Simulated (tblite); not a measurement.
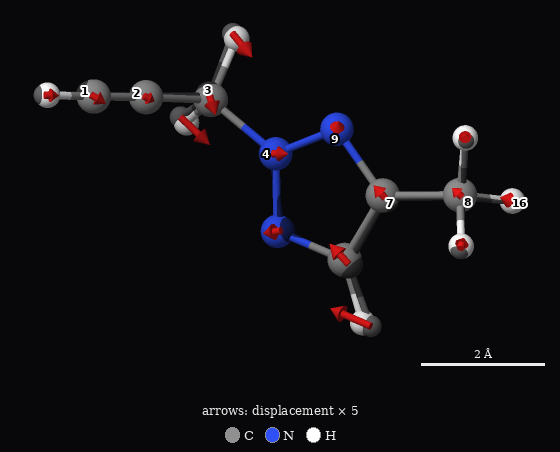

This is a relaxation of C6H7N3. The starting structure is drawn faded, the final one solid; red arrows show the displacements, 5 times their true length. The two geometries are superimposed by the best rigid fit.

A ball-and-stick model, seen from a free direction.

Level of theory: GFN2-xTB geometry optimisation, gas phase (tblite). 

**Atoms of which element are displaced furthest, and by how much?**

Hydrogen: up to 0.16 Å, against 0.09 Å for carbon.

**What did the optimiser do to the structure, and how much energy did it gain?**

The atom that moves furthest after the best rigid fit is an H atom (0.16 Å). Largest moves by element: H 0.16 Å, C 0.09 Å, N 0.07 Å. Some distances before and after: C–N 1.365 → 1.328 Å, C–C 1.490 → 1.453 Å, C–H 1.118 → 1.088 Å, C–N 1.346 → 1.324 Å. Among the angles between lasting bonds that change: N–N–C 113.5° → 104.6°, C–N–N 130.5° → 122.4°, N–C–H 129.6° → 121.6°. The energy falls by 60.8 kJ/mol in 33 geometry steps.

Run time: the GFN2-xTB geometry optimisation behind this (16 atoms in its input) took 0.3 s of wall time on one thread of Intel Xeon Platinum 8375C, with a peak memory of 0.18 GiB. The host was shared, so the time is rough.
